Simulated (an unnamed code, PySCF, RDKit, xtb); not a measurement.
# C3H11AlS: which of the isomers drawn lies lowest?, part 3 of 4

Which of a sample of isomers of C3H11AlS is the most stable in the gas at 298.15 K, and what are its properties? The sample is small against all isomers, and the most stable one of this formula need not be in it. One structure proposed beforehand is put among the starts (marked given), to see whether the search confirms or beats it.

xtb, the unnamed code and PySCF; isolated molecules. Earlier steps stand in the parts before.

## (10) Last filter: a higher level

Each finalist gets a single point at CCSD(T)/def2-SVP + MP2/def2-TZVPP - MP2/def2-SVP.

c666a, CCSD(T)/def2-SVP:

File input.yaml:

```yaml
crystal:
  periodic: [false, false, false]
  atoms:
    - symbol: C
      position_ang: [-0.268492, 1.473993, -1.430306]
    - symbol: C
      position_ang: [1.950400, 0.120140, 0.765193]
    - symbol: C
      position_ang: [-0.561034, -1.777333, -0.501286]
    - symbol: Al
      position_ang: [0.232287, 0.010202, -0.201705]
    - symbol: S
      position_ang: [-1.306781, 0.768431, 1.785697]
    - symbol: H
      position_ang: [0.305635, 1.388921, -2.370651]
    - symbol: H
      position_ang: [-0.046052, 2.474695, -1.022250]
    - symbol: H
      position_ang: [-1.333755, 1.458140, -1.718575]
    - symbol: H
      position_ang: [2.172868, 1.136388, 1.132243]
    - symbol: H
      position_ang: [2.013392, -0.568532, 1.625232]
    - symbol: H
      position_ang: [2.780451, -0.155246, 0.089649]
    - symbol: H
      position_ang: [-0.460829, -2.448371, 0.369631]
    - symbol: H
      position_ang: [-0.048243, -2.284529, -1.338615]
    - symbol: H
      position_ang: [-1.629924, -1.740408, -0.774657]
    - symbol: H
      position_ang: [-2.491076, 0.527125, 1.180966]
    - symbol: H
      position_ang: [-1.332047, -0.406216, 2.453734]
basis:
  gaussian: {orbitals: def2-SVP}
correlation: {method: ccsd_t, frozen_orbitals: {S: 5, Al: 5, C: 1, H: 0}}
```

Run with:

```bash
$ dft run input.yaml --threads 2 --pin off --max-ram 6090MiB --events-out events.jsonl --progress --plain --runs-dir runs
```

Log (excerpt; [...] marks lines left out):

```text
Warning: RAYON_NUM_THREADS=2 ignored (pool sized by the plan → 2); use --threads N
Functional definition: HF
  name "HF"
[...]
1334 factors; integrals over basis functions are off by at most 1.2e-3 eV
[...]
mean field -20658.60494138 eV, -759.1897286902 hartree, gradient 1.6e-6 eV, S^2 0.000000; 0 other end points of the search recorded, 0 dependent functions left out
13 core orbitals not correlated: weight in the atoms' cores, before any rotation towards them, 1.000 or more for the frozen orbitals, at most 0.000 for the correlated occupied ones
reference -20658.60494138 eV, -759.1897286902 hartree; 16, 16 occupied and 104, 104 virtual orbitals, 1334 factors
second order -17.92256939 eV of doubles, -0.00000000 eV of singles
cycle   1  -19.48428144 eV  change    -1.6e0 eV  update   8.7e-2
[...]
cycle   8  -20.08464652 eV  change   -1.1e-5 eV  update   2.3e-5
perturbative correction -0.54051688 eV, -0.0198636288 hartree
Total energy: -20679.23010477 eV, -759.9476894649 hartree
```

Wall time 23 s (2 threads of Arm Neoverse V1, shared host); peak memory 0.83 GiB.

## (11) c666a at MP2/def2-TZVPP

File input.yaml:

```yaml
basis:
  gaussian: {orbitals: def2-TZVPP}
crystal:
  periodic: [false, false, false]
  atoms:
    - {symbol: C, position_ang: [-0.268492, 1.473993, -1.430306]}
    - {symbol: C, position_ang: [1.950400, 0.120140, 0.765193]}
    - {symbol: C, position_ang: [-0.561034, -1.777333, -0.501286]}
    - {symbol: Al, position_ang: [0.232287, 0.010202, -0.201705]}
    - {symbol: S, position_ang: [-1.306781, 0.768431, 1.785697]}
    - {symbol: H, position_ang: [0.305635, 1.388921, -2.370651]}
    - {symbol: H, position_ang: [-0.046052, 2.474695, -1.022250]}
    - {symbol: H, position_ang: [-1.333755, 1.458140, -1.718575]}
    - {symbol: H, position_ang: [2.172868, 1.136388, 1.132243]}
    - {symbol: H, position_ang: [2.013392, -0.568532, 1.625232]}
    - {symbol: H, position_ang: [2.780451, -0.155246, 0.089649]}
    - {symbol: H, position_ang: [-0.460829, -2.448371, 0.369631]}
    - {symbol: H, position_ang: [-0.048243, -2.284529, -1.338615]}
    - {symbol: H, position_ang: [-1.629924, -1.740408, -0.774657]}
    - {symbol: H, position_ang: [-2.491076, 0.527125, 1.180966]}
    - {symbol: H, position_ang: [-1.332047, -0.406216, 2.453734]}
correlation: {method: mp2, frozen_orbitals: {S: 5, Al: 5, C: 1, H: 0}}
```

Run with:

```bash
$ dft run input.yaml --threads 2 --pin off --max-ram 6090MiB --events-out events.jsonl --progress --plain --runs-dir runs
```

Log (excerpt; [...] marks lines left out):

```text
Warning: RAYON_NUM_THREADS=2 ignored (pool sized by the plan → 2); use --threads N
[... 2 set-up lines as earlier in the session ...]
[...]
1866 factors; integrals over basis functions are off by at most 1.1e-3 eV
[...]
mean field -20668.22128576 eV, -759.5431228280 hartree, gradient 6.8e-6 eV, S^2 0.000000; 0 other end points of the search recorded, 0 dependent functions left out
13 core orbitals not correlated: weight in the atoms' cores, before any rotation towards them, 1.000 or more for the frozen orbitals, at most 0.000 for the correlated occupied ones
reference -20668.22128576 eV, -759.5431228280 hartree; 16, 16 occupied and 302, 302 virtual orbitals, 1866 factors
second order -22.48349381 eV of doubles, -0.00000000 eV of singles
Total energy: -20690.70477957 eV, -760.3693759858 hartree
```

Wall time 12 s (2 threads of Arm Neoverse V1, shared host); peak memory 0.98 GiB.

## (12) c655b at CCSD(T)/def2-SVP

File input.yaml:

```yaml
crystal:
  periodic: [false, false, false]
  atoms:
    - symbol: C
      position_ang: [-2.159660, 1.673868, -0.688666]
    - symbol: C
      position_ang: [-1.009473, 0.691337, -0.636347]
    - symbol: C
      position_ang: [1.324938, -2.226141, 0.274902]
    - symbol: Al
      position_ang: [0.898117, -1.898465, -1.624762]
    - symbol: S
      position_ang: [-1.419538, -0.939679, -1.350219]
    - symbol: H
      position_ang: [-2.437512, 1.915984, -1.726084]
    - symbol: H
      position_ang: [-1.867751, 2.613876, -0.195236]
    - symbol: H
      position_ang: [-3.051182, 1.280975, -0.178114]
    - symbol: H
      position_ang: [-0.107198, 1.061730, -1.145802]
    - symbol: H
      position_ang: [-0.724584, 0.451644, 0.399582]
    - symbol: H
      position_ang: [-1.596662, -0.541403, -2.631181]
    - symbol: H
      position_ang: [0.510335, -3.129986, -2.575140]
    - symbol: H
      position_ang: [1.538709, -0.597875, -2.326759]
    - symbol: H
      position_ang: [1.348655, -1.304152, 0.880569]
    - symbol: H
      position_ang: [0.619209, -2.927268, 0.751317]
    - symbol: H
      position_ang: [2.327606, -2.680360, 0.364362]
basis:
  gaussian:
    orbitals: def2-SVP
correlation:
  method: ccsd_t
  frozen_orbitals: {S: 5, Al: 5, C: 1, H: 0}
total_charge: 0
```

Run with:

```bash
$ dft run input.yaml --threads 2 --pin off --max-ram 6090MiB --events-out events.jsonl --progress --plain --runs-dir runs
```

Log (excerpt; [...] marks lines left out):

```text
Warning: RAYON_NUM_THREADS=2 ignored (pool sized by the plan → 2); use --threads N
[... 2 set-up lines as earlier in the session ...]
[...]
1332 factors; integrals over basis functions are off by at most 1.3e-3 eV
[...]
mean field -20658.03675246 eV, -759.1688481328 hartree, gradient 1.2e-6 eV, S^2 0.000000; 0 other end points of the search recorded, 0 dependent functions left out
13 core orbitals not correlated: weight in the atoms' cores, before any rotation towards them, 1.000 or more for the frozen orbitals, at most 0.000 for the correlated occupied ones
reference -20658.03675246 eV, -759.1688481328 hartree; 16, 16 occupied and 104, 104 virtual orbitals, 1332 factors
second order -17.86344767 eV of doubles, -0.00000000 eV of singles
cycle   1  -19.39983691 eV  change    -1.5e0 eV  update   9.1e-2
[...]
cycle   8  -20.05030184 eV  change    2.4e-6 eV  update   3.0e-5
perturbative correction -0.55619125 eV, -0.0204396514 hartree
Total energy: -20678.64324555 eV, -759.9261227862 hartree
```

Run time: 23 s. Hardware: 2 threads of Arm Neoverse V1, shared host; peak memory 0.83 GiB.

## (13) The ranking

Energies in kcal/mol from c666a; G adds the thermal terms to the CCSD(T)/def2-SVP + MP2/def2-TZVPP - MP2/def2-SVP energy. The columns left of the relaxed level are at the tight-binding geometries.

```csv
label,SMILES,spin,GFN2-xTB,HF/STO-3G,r2SCAN-D4/def2-SVP,PBE0-D4/def2-SVP,HF/def2-SVP,MP2/def2-SVP,CCSD(T)/def2-SVP + MP2/def2-TZVPP - MP2/def2-SVP,G,share at equilibrium,T1
c666a,[CH3][Al-]([CH3])([CH3])[SH2+],singlet,0.0,0.0,0.0,0.0,0.0,0.0,0.0,0.0,100.0 %,0.008
c655b,CC[SH+][AlH2-][CH3],singlet,-26.1,24.1,17.9,14.5,13.1,14.5,16.3,19.8,< 0.1 %,0.008
c655a,CC[SH+][AlH2-][CH3],singlet,-24.9,21.2,16.4,14.6,14.3,15.0,16.7,20.2,< 0.1 %,0.008
```

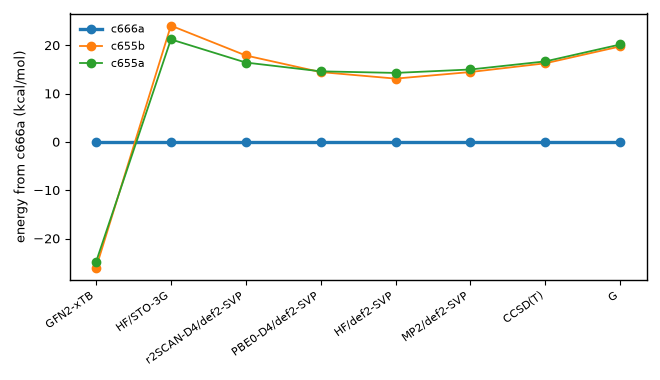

The finalists at each level, measured from c666a.

Lowest found: c666a, `[CH3][Al-]([CH3])([CH3])[SH2+]`, a singlet. Bond lengths: C1–Al4 1.976 Å, C2–Al4 1.975 Å, C3–Al4 1.978 Å, Al4–S5 2.626 Å, C1–H6 1.105 Å, C1–H7 1.103 Å, C1–H8 1.104 Å, C2–H9 1.103 Å, C2–H10 1.104 Å, C2–H11 1.105 Å, C3–H12 1.104 Å, C3–H13 1.105 Å, C3–H14 1.104 Å, S5–H15 1.351 Å, S5–H16 1.352 Å. Some angles: C1–Al4–C2 118.9°, C1–Al4–C3 118.3°, C1–Al4–S5 96.2°, C2–Al4–C3 118.3°, C2–Al4–S5 97.1°, C3–Al4–S5 98.1°, Al4–C1–H6 109.9°, Al4–C1–H7 113.0°, Al4–C1–H8 113.4°, Al4–C2–H9 112.9°.

```xyz
16

C    -0.2685    1.4740   -1.4303
C     1.9504    0.1201    0.7652
C    -0.5610   -1.7773   -0.5013
Al    0.2323    0.0102   -0.2017
S    -1.3068    0.7684    1.7857
H     0.3056    1.3889   -2.3707
H    -0.0461    2.4747   -1.0223
H    -1.3338    1.4581   -1.7186
H     2.1729    1.1364    1.1322
H     2.0134   -0.5685    1.6252
H     2.7805   -0.1552    0.0896
H    -0.4608   -2.4484    0.3696
H    -0.0482   -2.2845   -1.3386
H    -1.6299   -1.7404   -0.7747
H    -2.4911    0.5271    1.1810
H    -1.3320   -0.4062    2.4537
```

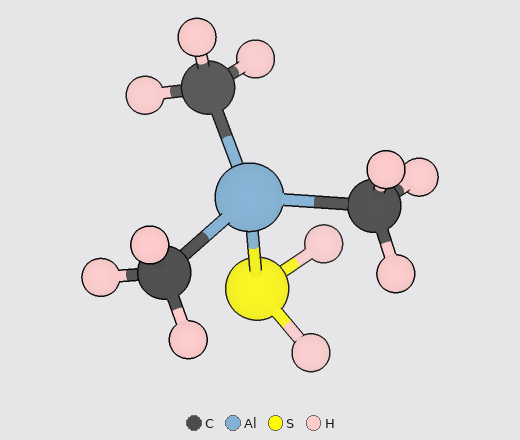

The lowest structure found, seen from a chosen angle (carbon dark grey, aluminium light blue, sulfur yellow, hydrogen pink).

## (14) Density, orbitals and dipole (PBE0/def2-SVPD)

File input.yaml:

```yaml
crystal:
  periodic: [false, false, false]
  atoms:
    - symbol: C
      position_ang: [-0.268492, 1.473993, -1.430306]
    - symbol: C
      position_ang: [1.950400, 0.120140, 0.765193]
    - symbol: C
      position_ang: [-0.561034, -1.777333, -0.501286]
    - symbol: Al
      position_ang: [0.232287, 0.010202, -0.201705]
    - symbol: S
      position_ang: [-1.306781, 0.768431, 1.785697]
    - symbol: H
      position_ang: [0.305635, 1.388921, -2.370651]
    - symbol: H
      position_ang: [-0.046052, 2.474695, -1.022250]
    - symbol: H
      position_ang: [-1.333755, 1.458140, -1.718575]
    - symbol: H
      position_ang: [2.172868, 1.136388, 1.132243]
    - symbol: H
      position_ang: [2.013392, -0.568532, 1.625232]
    - symbol: H
      position_ang: [2.780451, -0.155246, 0.089649]
    - symbol: H
      position_ang: [-0.460829, -2.448371, 0.369631]
    - symbol: H
      position_ang: [-0.048243, -2.284529, -1.338615]
    - symbol: H
      position_ang: [-1.629924, -1.740408, -0.774657]
    - symbol: H
      position_ang: [-2.491076, 0.527125, 1.180966]
    - symbol: H
      position_ang: [-1.332047, -0.406216, 2.453734]
basis:
  gaussian:
    orbitals: def2-SVPD
hamiltonian:
  xc: pbe0
output:
  forces: true
  orbitals: {seedname: orbitals}
```

Run with:

```bash
$ dft run input.yaml --threads 2 --pin off --max-ram 6090MiB --events-out events.jsonl --progress --plain --runs-dir runs
```

Log (excerpt; [...] marks lines left out):

```text
Warning: RAYON_NUM_THREADS=2 ignored (pool sized by the plan → 2); use --threads N
[... 2 set-up lines as earlier in the session ...]
[...]
1731 factors; their error is unknown
[...]
mean field -20705.18665779 eV, -760.9015751944 hartree, gradient 8.5e-6 eV, S^2 0.000000; 0 other end points of the search recorded, 0 dependent functions left out
[...]
reference -20705.18671229 eV, -760.9015771972 hartree; 29, 29 occupied and 170, 170 virtual orbitals, 1731 factors
[...]
Atom 11 at    -0.460829    -2.448371     0.369631 Å, force    -0.014543     0.019130    -0.030128 eV/Å
Atom 12 at    -0.048243    -2.284529    -1.338615 Å, force    -0.025738     0.004012     0.029068 eV/Å
Atom 13 at    -1.629924    -1.740408    -0.774657 Å, force     0.033113    -0.008314     0.015540 eV/Å
Atom 14 at    -2.491076     0.527125     1.180966 Å, force    -0.011166    -0.009313    -0.003171 eV/Å
Atom 15 at    -1.332047    -0.406216     2.453734 Å, force    -0.003524    -0.010725     0.006488 eV/Å
Dipole moment:    -0.455046    -0.022580     0.405008 e Å
```

Run time: 9.6 s. Hardware: 2 threads of Arm Neoverse V1, shared host; peak memory 0.62 GiB.

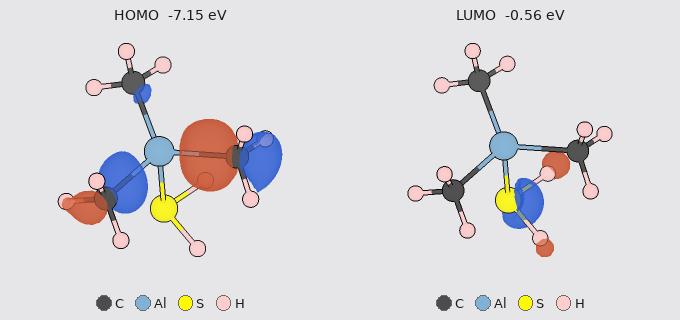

Frontier orbitals of this run, surfaces at ±0.2 Å^-3/2.

## (15) Electronic excitations (TD-CAM-B3LYP/def2-SVPD)

An in-house driver calls PySCF's response routines at TD-CAM-B3LYP/def2-SVPD; it has no typed input.

Log:

```text
coarse grid: 13328 points
cycle   1  E = -761.0681459312  dE = -9.738e-02  |g| = 5.120e-01  |ddm| = 4.539e+00
cycle   2  E = -761.0900185155  dE = -2.187e-02  |g| = 4.542e-01  |ddm| = 1.331e+00
cycle   3  E = -761.1461826513  dE = -5.616e-02  |g| = 2.352e-02  |ddm| = 6.005e-01
cycle   4  E = -761.1463897837  dE = -2.071e-04  |g| = 8.854e-03  |ddm| = 7.697e-02
cycle   5  E = -761.1464184134  dE = -2.863e-05  |g| = 1.708e-03  |ddm| = 2.191e-02
cycle   6  E = -761.1464194770  dE = -1.064e-06  |g| = 4.894e-04  |ddm| = 4.318e-03
final grid: 116352 points
cycle   7  E = -761.2398597543  dE = -2.050e-05  |g| = 3.007e-03  |ddm| = 5.075e-02
cycle   8  E = -761.2398602075  dE = -4.532e-07  |g| = 2.740e-03  |ddm| = 9.122e-03
cycle   9  E = -761.2398621457  dE = -1.938e-06  |g| = 9.814e-05  |ddm| = 3.341e-03
cycle  10  E = -761.2398621498  dE = -4.101e-09  |g| = 3.794e-05  |ddm| = 4.738e-04
cycle  11  E = -761.2398621503  dE = -4.773e-10  |g| = 8.310e-06  |ddm| = 1.015e-04
converged SCF energy = -761.2398621503

Static polarisability (au): isotropic 88.943, principal 87.241 88.046 91.543

Singlet excitations
state   eV       nm        f      main configurations
  1   6.1377    202.0   0.03043   H->L 0.86
  2   6.2516    198.3   0.03832   H-1->L 0.83
  3   6.5182    190.2   0.00141   H-2->L+1 0.51, H->L+1 0.42
  4   6.6253    187.1   0.01707   H-1->L+1 0.85
  5   6.6470    186.5   0.00821   H->L+1 0.51, H-2->L+1 0.31, H-1->L+1 0.12
  6   6.7965    182.4   0.02386   H->L+2 0.63, H-2->L 0.19
  7   6.8478    181.1   0.01720   H-1->L+2 0.74, H-1->L+8 0.08
  8   6.8716    180.4   0.04576   H-2->L 0.67, H->L+2 0.15

Triplet excitations (Tamm-Dancoff, eV): 6.0299 6.0927 6.1270
```

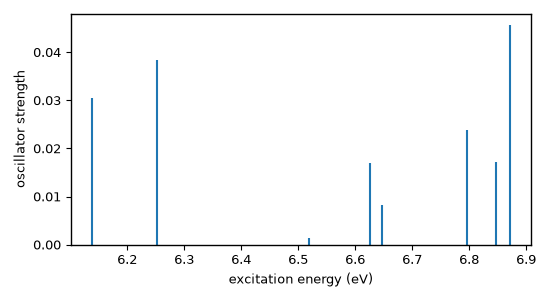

Vertical excitations as sticks.

The roots found:

```csv
excited state,energy (eV),strength
1,6.138,0.0304
2,6.252,0.0383
3,6.518,0.0014
4,6.625,0.0171
5,6.647,0.0082
6,6.796,0.0239
7,6.848,0.0172
8,6.872,0.0458
```

(Continued in part 4 of 4.)
